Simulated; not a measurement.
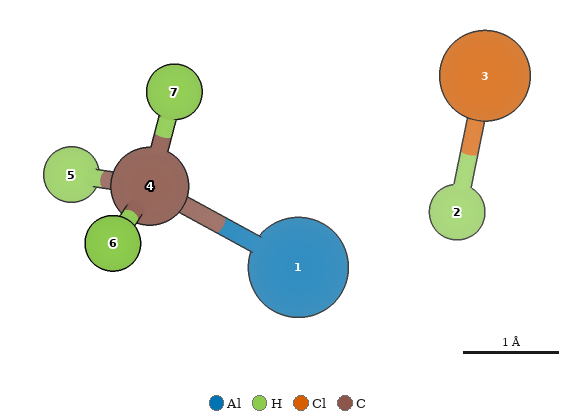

Figure 1. The input geometry (ball-and-stick view, seen at a tilt; atoms are numbered from 1 in the order of the input). Sticks mark near contacts. Bond lengths as drawn: Al–C 1.97 Å, Cl–H 1.54 Å and C–H 1.10 Å.

Run report: CH₄AlCl, molecular dynamics (part 1 of 5)

System: CH₄AlCl.
Method: RKS r2SCAN/6-31G*.

It belongs to a series of runs on one base structure; here: dynamics from the highest image of the converged band. Figures and captions count atoms from 1; the log counts them from 0 in places.

**Output**
```
Engine: dft, x86_64-unknown-linux-gnu
Functional definition: r2SCAN
  parameter k0 = 0.174
  parameter k1 = 0.065
  parameter a1 = 4.9479
  exchange = r2scan_x(k0 = k0, k1 = k1, a1 = a1)
  correlation = r2scan_c
778 factors; their error is unknown
mean field evaluation 1: about -20211.4237 eV, gradient 4.9e1 eV
mean field evaluation 2: about -20201.9579 eV, gradient 6.9e1 eV
mean field evaluation 4: about -20217.1643 eV, gradient 6.7e0 eV
mean field evaluation 8: about -20217.3627 eV, gradient 1.8e-1 eV
mean field evaluation 16: about -20217.3628 eV, gradient 2.1e-5 eV
mean field -20217.36280653 eV, -742.9743793194 hartree, gradient 2.1e-5 eV, S^2 0.000000; 0 other end points of the search recorded, 0 dependent functions left out
the calculation of the forces begins
reference -20217.36281657 eV, -742.9743796883 hartree; 20, 20 occupied and 41, 41 virtual orbitals, 778 factors
md step     0: t =     0.00 fs  T =   300.0 K  F+E_penalty+E_count = -20217.36280653 eV  E_kin = 0.193890 eV  conserved = -20217.16891653 eV  (26 SCF iters)
these checks for a lower state are left out or cut short: starts, cluster_reference, orbital_swaps, neighbouring_geometries, increment
778 factors; their error is unknown
mean field -20217.35947040 eV, -742.9742567189 hartree, gradient 2.7e-5 eV, S^2 0.000000; 0 other end points of the search recorded, 0 dependent functions left out
the calculation of the forces begins
reference -20217.35948044 eV, -742.9742570878 hartree; 20, 20 occupied and 41, 41 virtual orbitals, 778 factors
md step     1: t =     0.50 fs  T =   295.0 K  F+E_penalty+E_count = -20217.35947040 eV  E_kin = 0.190631 eV  conserved = -20217.16883921 eV  (31 SCF iters)
[... from here on the SCF iterations and repeated set-up lines of each step are left out, up to the last step ...]
md step     2: t =     1.00 fs  T =   281.4 K  F+E_penalty+E_count = -20217.35051197 eV  E_kin = 0.181841 eV  conserved = -20217.16867077 eV  (32 SCF iters)
md step     3: t =     1.50 fs  T =   263.1 K  F+E_penalty+E_count = -20217.33851245 eV  E_kin = 0.170044 eV  conserved = -20217.16846802 eV  (30 SCF iters)
md step     4: t =     2.00 fs  T =   245.0 K  F+E_penalty+E_count = -20217.32662051 eV  E_kin = 0.158329 eV  conserved = -20217.16829153 eV  (31 SCF iters)
md step     5: t =     2.50 fs  T =   231.2 K  F+E_penalty+E_count = -20217.31759733 eV  E_kin = 0.149408 eV  conserved = -20217.16818901 eV  (31 SCF iters)
md step     6: t =     3.00 fs  T =   224.2 K  F+E_penalty+E_count = -20217.31305925 eV  E_kin = 0.144876 eV  conserved = -20217.16818358 eV  (30 SCF iters)
md step     7: t =     3.50 fs  T =   224.1 K  F+E_penalty+E_count = -20217.31310221 eV  E_kin = 0.144832 eV  conserved = -20217.16827049 eV  (31 SCF iters)
md step     8: t =     4.00 fs  T =   228.9 K  F+E_penalty+E_count = -20217.31636860 eV  E_kin = 0.147947 eV  conserved = -20217.16842136 eV  (32 SCF iters)
md step     9: t =     4.50 fs  T =   235.0 K  F+E_penalty+E_count = -20217.32049672 eV  E_kin = 0.151905 eV  conserved = -20217.16859202 eV  (31 SCF iters)
md step    10: t =     5.00 fs  T =   238.4 K  F+E_penalty+E_count = -20217.32282159 eV  E_kin = 0.154088 eV  conserved = -20217.16873313 eV  (31 SCF iters)
md step    11: t =     5.50 fs  T =   235.8 K  F+E_penalty+E_count = -20217.32116570 eV  E_kin = 0.152366 eV  conserved = -20217.16879931 eV  (31 SCF iters)
md step    12: t =     6.00 fs  T =   225.6 K  F+E_penalty+E_count = -20217.31455479 eV  E_kin = 0.145794 eV  conserved = -20217.16876079 eV  (31 SCF iters)
md step    13: t =     6.50 fs  T =   209.0 K  F+E_penalty+E_count = -20217.30366545 eV  E_kin = 0.135047 eV  conserved = -20217.16861805 eV  (31 SCF iters)
md step    14: t =     7.00 fs  T =   189.4 K  F+E_penalty+E_count = -20217.29079158 eV  E_kin = 0.122381 eV  conserved = -20217.16841055 eV  (32 SCF iters)
md step    15: t =     7.50 fs  T =   171.7 K  F+E_penalty+E_count = -20217.27920070 eV  E_kin = 0.110988 eV  conserved = -20217.16821290 eV  (33 SCF iters)
md step    16: t =     8.00 fs  T =   160.7 K  F+E_penalty+E_count = -20217.27197238 eV  E_kin = 0.103865 eV  conserved = -20217.16810719 eV  (28 SCF iters)
md step    17: t =     8.50 fs  T =   158.7 K  F+E_penalty+E_count = -20217.27074039 eV  E_kin = 0.102597 eV  conserved = -20217.16814361 eV  (32 SCF iters)
md step    18: t =     9.00 fs  T =   165.0 K  F+E_penalty+E_count = -20217.27493546 eV  E_kin = 0.106624 eV  conserved = -20217.16831137 eV  (32 SCF iters)
md step    19: t =     9.50 fs  T =   175.5 K  F+E_penalty+E_count = -20217.28195440 eV  E_kin = 0.113412 eV  conserved = -20217.16854249 eV  (33 SCF iters)
md step    20: t =    10.00 fs  T =   184.8 K  F+E_penalty+E_count = -20217.28819833 eV  E_kin = 0.119452 eV  conserved = -20217.16874601 eV  (32 SCF iters)
md step    21: t =    10.50 fs  T =   188.2 K  F+E_penalty+E_count = -20217.29047167 eV  E_kin = 0.121622 eV  conserved = -20217.16884922 eV  (31 SCF iters)
md step    22: t =    11.00 fs  T =   183.0 K  F+E_penalty+E_count = -20217.28711715 eV  E_kin = 0.118294 eV  conserved = -20217.16882341 eV  (31 SCF iters)
md step    23: t =    11.50 fs  T =   169.9 K  F+E_penalty+E_count = -20217.27848372 eV  E_kin = 0.109797 eV  conserved = -20217.16868630 eV  (31 SCF iters)
md step    24: t =    12.00 fs  T =   151.9 K  F+E_penalty+E_count = -20217.26666835 eV  E_kin = 0.098179 eV  conserved = -20217.16848971 eV  (31 SCF iters)
md step    25: t =    12.50 fs  T =   133.7 K  F+E_penalty+E_count = -20217.25472607 eV  E_kin = 0.086429 eV  conserved = -20217.16829691 eV  (32 SCF iters)
md step    26: t =    13.00 fs  T =   119.9 K  F+E_penalty+E_count = -20217.24567418 eV  E_kin = 0.077510 eV  conserved = -20217.16816399 eV  (32 SCF iters)
md step    27: t =    13.50 fs  T =   113.7 K  F+E_penalty+E_count = -20217.24160690 eV  E_kin = 0.073483 eV  conserved = -20217.16812351 eV  (33 SCF iters)
md step    28: t =    14.00 fs  T =   116.0 K  F+E_penalty+E_count = -20217.24316699 eV  E_kin = 0.074987 eV  conserved = -20217.16817981 eV  (32 SCF iters)
md step    29: t =    14.50 fs  T =   125.6 K  F+E_penalty+E_count = -20217.24947150 eV  E_kin = 0.081160 eV  conserved = -20217.16831106 eV  (31 SCF iters)
md step    30: t =    15.00 fs  T =   139.2 K  F+E_penalty+E_count = -20217.25845407 eV  E_kin = 0.089976 eV  conserved = -20217.16847798 eV  (31 SCF iters)
md step    31: t =    15.50 fs  T =   153.0 K  F+E_penalty+E_count = -20217.26748882 eV  E_kin = 0.098855 eV  conserved = -20217.16863426 eV  (31 SCF iters)
md step    32: t =    16.00 fs  T =   163.1 K  F+E_penalty+E_count = -20217.27413489 eV  E_kin = 0.105400 eV  conserved = -20217.16873525 eV  (31 SCF iters)
md step    33: t =    16.50 fs  T =   167.3 K  F+E_penalty+E_count = -20217.27685256 eV  E_kin = 0.108106 eV  conserved = -20217.16874632 eV  (31 SCF iters)
md step    34: t =    17.00 fs  T =   165.4 K  F+E_penalty+E_count = -20217.27553873 eV  E_kin = 0.106883 eV  conserved = -20217.16865546 eV  (29 SCF iters)
md step    35: t =    17.50 fs  T =   159.7 K  F+E_penalty+E_count = -20217.27169533 eV  E_kin = 0.103212 eV  conserved = -20217.16848363 eV  (30 SCF iters)
md step    36: t =    18.00 fs  T =   154.4 K  F+E_penalty+E_count = -20217.26806860 eV  E_kin = 0.099779 eV  conserved = -20217.16828920 eV  (30 SCF iters)
md step    37: t =    18.50 fs  T =   154.1 K  F+E_penalty+E_count = -20217.26772851 eV  E_kin = 0.099578 eV  conserved = -20217.16815065 eV  (30 SCF iters)
md step    38: t =    19.00 fs  T =   162.0 K  F+E_penalty+E_count = -20217.27284804 eV  E_kin = 0.104713 eV  conserved = -20217.16813487 eV  (29 SCF iters)
md step    39: t =    19.50 fs  T =   178.6 K  F+E_penalty+E_count = -20217.28369004 eV  E_kin = 0.115429 eV  conserved = -20217.16826060 eV  (29 SCF iters)
md step    40: t =    20.00 fs  T =   200.9 K  F+E_penalty+E_count = -20217.29832960 eV  E_kin = 0.129843 eV  conserved = -20217.16848613 eV  (29 SCF iters)
md step    41: t =    20.50 fs  T =   223.7 K  F+E_penalty+E_count = -20217.31329715 eV  E_kin = 0.144569 eV  conserved = -20217.16872817 eV  (29 SCF iters)
md step    42: t =    21.00 fs  T =   241.3 K  F+E_penalty+E_count = -20217.32485663 eV  E_kin = 0.155956 eV  conserved = -20217.16890034 eV  (28 SCF iters)
md step    43: t =    21.50 fs  T =   249.7 K  F+E_penalty+E_count = -20217.33034065 eV  E_kin = 0.161393 eV  conserved = -20217.16894790 eV  (28 SCF iters)
md step    44: t =    22.00 fs  T =   247.8 K  F+E_penalty+E_count = -20217.32901115 eV  E_kin = 0.160148 eV  conserved = -20217.16886278 eV  (28 SCF iters)
md step    45: t =    22.50 fs  T =   237.5 K  F+E_penalty+E_count = -20217.32219517 eV  E_kin = 0.153514 eV  conserved = -20217.16868080 eV  (31 SCF iters)
md step    46: t =    23.00 fs  T =   223.2 K  F+E_penalty+E_count = -20217.31274318 eV  E_kin = 0.144280 eV  conserved = -20217.16846338 eV  (30 SCF iters)
md step    47: t =    23.50 fs  T =   210.1 K  F+E_penalty+E_count = -20217.30407587 eV  E_kin = 0.135800 eV  conserved = -20217.16827595 eV  (30 SCF iters)
md step    48: t =    24.00 fs  T =   202.7 K  F+E_penalty+E_count = -20217.29916044 eV  E_kin = 0.130994 eV  conserved = -20217.16816692 eV  (29 SCF iters)
md step    49: t =    24.50 fs  T =   203.6 K  F+E_penalty+E_count = -20217.29973391 eV  E_kin = 0.131576 eV  conserved = -20217.16815825 eV  (31 SCF iters)
md step    50: t =    25.00 fs  T =   213.1 K  F+E_penalty+E_count = -20217.30595188 eV  E_kin = 0.137709 eV  conserved = -20217.16824254 eV  (30 SCF iters)
md step    51: t =    25.50 fs  T =   229.2 K  F+E_penalty+E_count = -20217.31649213 eV  E_kin = 0.148101 eV  conserved = -20217.16839140 eV  (31 SCF iters)
md step    52: t =    26.00 fs  T =   248.2 K  F+E_penalty+E_count = -20217.32900359 eV  E_kin = 0.160439 eV  conserved = -20217.16856452 eV  (31 SCF iters)
md step    53: t =    26.50 fs  T =   266.2 K  F+E_penalty+E_count = -20217.34075272 eV  E_kin = 0.172035 eV  conserved = -20217.16871795 eV  (30 SCF iters)
md step    54: t =    27.00 fs  T =   279.3 K  F+E_penalty+E_count = -20217.34932896 eV  E_kin = 0.180518 eV  conserved = -20217.16881120 eV  (27 SCF iters)
md step    55: t =    27.50 fs  T =   285.4 K  F+E_penalty+E_count = -20217.35328672 eV  E_kin = 0.184471 eV  conserved = -20217.16881537 eV  (31 SCF iters)
md step    56: t =    28.00 fs  T =   284.5 K  F+E_penalty+E_count = -20217.35258380 eV  E_kin = 0.183858 eV  conserved = -20217.16872564 eV  (31 SCF iters)
md step    57: t =    28.50 fs  T =   278.6 K  F+E_penalty+E_count = -20217.34864256 eV  E_kin = 0.180074 eV  conserved = -20217.16856823 eV  (31 SCF iters)
md step    58: t =    29.00 fs  T =   271.6 K  F+E_penalty+E_count = -20217.34391587 eV  E_kin = 0.175516 eV  conserved = -20217.16840018 eV  (31 SCF iters)
md step    59: t =    29.50 fs  T =   267.2 K  F+E_penalty+E_count = -20217.34099362 eV  E_kin = 0.172703 eV  conserved = -20217.16829049 eV  (31 SCF iters)
md step    60: t =    30.00 fs  T =   268.1 K  F+E_penalty+E_count = -20217.34154693 eV  E_kin = 0.173258 eV  conserved = -20217.16828852 eV  (31 SCF iters)
md step    61: t =    30.50 fs  T =   274.2 K  F+E_penalty+E_count = -20217.34558283 eV  E_kin = 0.177185 eV  conserved = -20217.16839770 eV  (30 SCF iters)
md step    62: t =    31.00 fs  T =   282.9 K  F+E_penalty+E_count = -20217.35140070 eV  E_kin = 0.182829 eV  conserved = -20217.16857156 eV  (31 SCF iters)
md step    63: t =    31.50 fs  T =   290.2 K  F+E_penalty+E_count = -20217.35630478 eV  E_kin = 0.187569 eV  conserved = -20217.16873594 eV  (32 SCF iters)
md step    64: t =    32.00 fs  T =   292.3 K  F+E_penalty+E_count = -20217.35774100 eV  E_kin = 0.188918 eV  conserved = -20217.16882311 eV  (30 SCF iters)
md step    65: t =    32.50 fs  T =   287.1 K  F+E_penalty+E_count = -20217.35434093 eV  E_kin = 0.185541 eV  conserved = -20217.16879980 eV  (31 SCF iters)
md step    66: t =    33.00 fs  T =   275.1 K  F+E_penalty+E_count = -20217.34644449 eV  E_kin = 0.177768 eV  conserved = -20217.16867686 eV  (31 SCF iters)
md step    67: t =    33.50 fs  T =   259.1 K  F+E_penalty+E_count = -20217.33594259 eV  E_kin = 0.167442 eV  conserved = -20217.16850076 eV  (31 SCF iters)
md step    68: t =    34.00 fs  T =   243.3 K  F+E_penalty+E_count = -20217.32556655 eV  E_kin = 0.157234 eV  conserved = -20217.16833238 eV  (31 SCF iters)
md step    69: t =    34.50 fs  T =   231.7 K  F+E_penalty+E_count = -20217.31794843 eV  E_kin = 0.149726 eV  conserved = -20217.16822251 eV  (31 SCF iters)
md step    70: t =    35.00 fs  T =   226.9 K  F+E_penalty+E_count = -20217.31482335 eV  E_kin = 0.146627 eV  conserved = -20217.16819589 eV  (32 SCF iters)
md step    71: t =    35.50 fs  T =   229.6 K  F+E_penalty+E_count = -20217.31662614 eV  E_kin = 0.148377 eV  conserved = -20217.16824901 eV  (31 SCF iters)
md step    72: t =    36.00 fs  T =   238.5 K  F+E_penalty+E_count = -20217.32252881 eV  E_kin = 0.154170 eV  conserved = -20217.16835848 eV  (30 SCF iters)
md step    73: t =    36.50 fs  T =   251.1 K  F+E_penalty+E_count = -20217.33079349 eV  E_kin = 0.162299 eV  conserved = -20217.16849487 eV  (32 SCF iters)
md step    74: t =    37.00 fs  T =   264.0 K  F+E_penalty+E_count = -20217.33924895 eV  E_kin = 0.170620 eV  conserved = -20217.16862928 eV  (30 SCF iters)
md step    75: t =    37.50 fs  T =   273.9 K  F+E_penalty+E_count = -20217.34576394 eV  E_kin = 0.177027 eV  conserved = -20217.16873668 eV  (30 SCF iters)
md step    76: t =    38.00 fs  T =   278.3 K  F+E_penalty+E_count = -20217.34866590 eV  E_kin = 0.179870 eV  conserved = -20217.16879547 eV  (31 SCF iters)
md step    77: t =    38.50 fs  T =   275.9 K  F+E_penalty+E_count = -20217.34709625 eV  E_kin = 0.178307 eV  conserved = -20217.16878898 eV  (30 SCF iters)
md step    78: t =    39.00 fs  T =   267.0 K  F+E_penalty+E_count = -20217.34126111 eV  E_kin = 0.172548 eV  conserved = -20217.16871277 eV  (30 SCF iters)
md step    79: t =    39.50 fs  T =   253.6 K  F+E_penalty+E_count = -20217.33247490 eV  E_kin = 0.163893 eV  conserved = -20217.16858240 eV  (30 SCF iters)
md step    80: t =    40.00 fs  T =   239.0 K  F+E_penalty+E_count = -20217.32288885 eV  E_kin = 0.154454 eV  conserved = -20217.16843531 eV  (30 SCF iters)
md step    81: t =    40.50 fs  T =   226.8 K  F+E_penalty+E_count = -20217.31489001 eV  E_kin = 0.146570 eV  conserved = -20217.16831996 eV  (29 SCF iters)
md step    82: t =    41.00 fs  T =   219.8 K  F+E_penalty+E_count = -20217.31034010 eV  E_kin = 0.142064 eV  conserved = -20217.16827608 eV  (30 SCF iters)
md step    83: t =    41.50 fs  T =   219.2 K  F+E_penalty+E_count = -20217.30996657 eV  E_kin = 0.141652 eV  conserved = -20217.16831440 eV  (30 SCF iters)
md step    84: t =    42.00 fs  T =   224.0 K  F+E_penalty+E_count = -20217.31320186 eV  E_kin = 0.144791 eV  conserved = -20217.16841122 eV  (29 SCF iters)
md step    85: t =    42.50 fs  T =   232.1 K  F+E_penalty+E_count = -20217.31855030 eV  E_kin = 0.150029 eV  conserved = -20217.16852099 eV  (30 SCF iters)
md step    86: t =    43.00 fs  T =   240.9 K  F+E_penalty+E_count = -20217.32428865 eV  E_kin = 0.155689 eV  conserved = -20217.16859974 eV  (29 SCF iters)
md step    87: t =    43.50 fs  T =   248.4 K  F+E_penalty+E_count = -20217.32914943 eV  E_kin = 0.160525 eV  conserved = -20217.16862472 eV  (29 SCF iters)
md step    88: t =    44.00 fs  T =   253.9 K  F+E_penalty+E_count = -20217.33268315 eV  E_kin = 0.164082 eV  conserved = -20217.16860128 eV  (30 SCF iters)
md step    89: t =    44.50 fs  T =   257.8 K  F+E_penalty+E_count = -20217.33518702 eV  E_kin = 0.166631 eV  conserved = -20217.16855596 eV  (31 SCF iters)
md step    90: t =    45.00 fs  T =   261.2 K  F+E_penalty+E_count = -20217.33730744 eV  E_kin = 0.168788 eV  conserved = -20217.16851968 eV  (31 SCF iters)
md step    91: t =    45.50 fs  T =   264.7 K  F+E_penalty+E_count = -20217.33956795 eV  E_kin = 0.171056 eV  conserved = -20217.16851161 eV  (30 SCF iters)
md step    92: t =    46.00 fs  T =   268.5 K  F+E_penalty+E_count = -20217.34206830 eV  E_kin = 0.173536 eV  conserved = -20217.16853212 eV  (27 SCF iters)
md step    93: t =    46.50 fs  T =   272.2 K  F+E_penalty+E_count = -20217.34445979 eV  E_kin = 0.175891 eV  conserved = -20217.16856866 eV  (30 SCF iters)
md step    94: t =    47.00 fs  T =   274.7 K  F+E_penalty+E_count = -20217.34612814 eV  E_kin = 0.177521 eV  conserved = -20217.16860664 eV  (30 SCF iters)
md step    95: t =    47.50 fs  T =   275.1 K  F+E_penalty+E_count = -20217.34643152 eV  E_kin = 0.177797 eV  conserved = -20217.16863472 eV  (30 SCF iters)
md step    96: t =    48.00 fs  T =   272.7 K  F+E_penalty+E_count = -20217.34488819 eV  E_kin = 0.176242 eV  conserved = -20217.16864658 eV  (30 SCF iters)
md step    97: t =    48.50 fs  T =   267.1 K  F+E_penalty+E_count = -20217.34129367 eV  E_kin = 0.172657 eV  conserved = -20217.16863708 eV  (31 SCF iters)
md step    98: t =    49.00 fs  T =   258.7 K  F+E_penalty+E_count = -20217.33581709 eV  E_kin = 0.167218 eV  conserved = -20217.16859893 eV  (31 SCF iters)
md step    99: t =    49.50 fs  T =   248.5 K  F+E_penalty+E_count = -20217.32911225 eV  E_kin = 0.160587 eV  conserved = -20217.16852550 eV  (31 SCF iters)
md step   100: t =    50.00 fs  T =   238.3 K  F+E_penalty+E_count = -20217.32240126 eV  E_kin = 0.153983 eV  conserved = -20217.16841853 eV  (32 SCF iters)
md step   101: t =    50.50 fs  T =   230.7 K  F+E_penalty+E_count = -20217.31741299 eV  E_kin = 0.149115 eV  conserved = -20217.16829788 eV  (31 SCF iters)
md step   102: t =    51.00 fs  T =   228.8 K  F+E_penalty+E_count = -20217.31605120 eV  E_kin = 0.147849 eV  conserved = -20217.16820220 eV  (31 SCF iters)
md step   103: t =    51.50 fs  T =   234.6 K  F+E_penalty+E_count = -20217.31978774 eV  E_kin = 0.151610 eV  conserved = -20217.16817745 eV  (31 SCF iters)
md step   104: t =    52.00 fs  T =   248.7 K  F+E_penalty+E_count = -20217.32896956 eV  E_kin = 0.160716 eV  conserved = -20217.16825338 eV  (32 SCF iters)
md step   105: t =    52.50 fs  T =   269.2 K  F+E_penalty+E_count = -20217.34238896 eV  E_kin = 0.173967 eV  conserved = -20217.16842210 eV  (30 SCF iters)
md step   106: t =    53.00 fs  T =   292.1 K  F+E_penalty+E_count = -20217.35742736 eV  E_kin = 0.188792 eV  conserved = -20217.16863510 eV  (30 SCF iters)
md step   107: t =    53.50 fs  T =   312.5 K  F+E_penalty+E_count = -20217.37081337 eV  E_kin = 0.201991 eV  conserved = -20217.16882222 eV  (30 SCF iters)
md step   108: t =    54.00 fs  T =   326.1 K  F+E_penalty+E_count = -20217.37969677 eV  E_kin = 0.210772 eV  conserved = -20217.16892453 eV  (30 SCF iters)
md step   109: t =    54.50 fs  T =   330.5 K  F+E_penalty+E_count = -20217.38255111 eV  E_kin = 0.213631 eV  conserved = -20217.16892015 eV  (29 SCF iters)
md step   110: t =    55.00 fs  T =   326.0 K  F+E_penalty+E_count = -20217.37951878 eV  E_kin = 0.210692 eV  conserved = -20217.16882718 eV  (28 SCF iters)
md step   111: t =    55.50 fs  T =   314.8 K  F+E_penalty+E_count = -20217.37213467 eV  E_kin = 0.203446 eV  conserved = -20217.16868860 eV  (30 SCF iters)
md step   112: t =    56.00 fs  T =   300.4 K  F+E_penalty+E_count = -20217.36266966 eV  E_kin = 0.194123 eV  conserved = -20217.16854673 eV  (30 SCF iters)
md step   113: t =    56.50 fs  T =   286.3 K  F+E_penalty+E_count = -20217.35346106 eV  E_kin = 0.185032 eV  conserved = -20217.16842857 eV  (30 SCF iters)
md step   114: t =    57.00 fs  T =   275.6 K  F+E_penalty+E_count = -20217.34645830 eV  E_kin = 0.178111 eV  conserved = -20217.16834732 eV  (29 SCF iters)
md step   115: t =    57.50 fs  T =   270.3 K  F+E_penalty+E_count = -20217.34298132 eV  E_kin = 0.174669 eV  conserved = -20217.16831267 eV  (29 SCF iters)
md step   116: t =    58.00 fs  T =   271.1 K  F+E_penalty+E_count = -20217.34356207 eV  E_kin = 0.175228 eV  conserved = -20217.16833386 eV  (29 SCF iters)
md step   117: t =    58.50 fs  T =   277.6 K  F+E_penalty+E_count = -20217.34781639 eV  E_kin = 0.179403 eV  conserved = -20217.16841347 eV  (30 SCF iters)
md step   118: t =    59.00 fs  T =   287.6 K  F+E_penalty+E_count = -20217.35443393 eV  E_kin = 0.185897 eV  conserved = -20217.16853718 eV  (30 SCF iters)
md step   119: t =    59.50 fs  T =   298.2 K  F+E_penalty+E_count = -20217.36142391 eV  E_kin = 0.192752 eV  conserved = -20217.16867141 eV  (29 SCF iters)
```

The r2SCAN/6-31G* dynamics run behind this (7 atoms in its input) took 9.1 min of wall time on one thread of Intel Xeon Platinum 8259CL (Skylake/Cascade Lake), with a peak memory of 0.14 GiB. Command: `dft run input.yaml --threads 1 --pin off --max-ram 2048MiB --backend cpu --events-out ev --progress --plain --runs-dir out`. The host was shared with other jobs. The program was a development build.
